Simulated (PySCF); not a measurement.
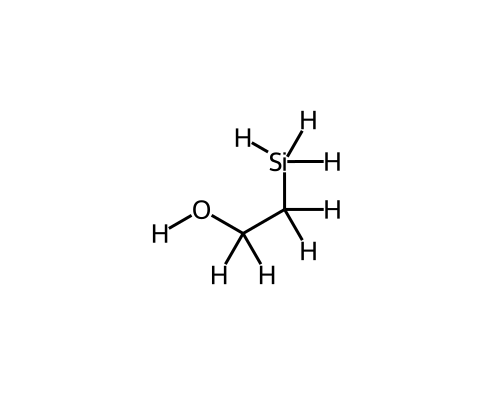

Figure drawn from computed geometries.

A structural formula.

> Write the SMILES.

OCC[SiH3]

> What is the molecular formula?

C2H8OSi.

> An optimisation with PBE0-D3(BJ)/def2-SVP gave a structure of which point group?

C1. Other conformers may differ.

The PBE0-D3(BJ)/def2-SVP geometry optimisation behind this (12 atoms in its input) took 15 s of wall time on one thread (processor not recorded).
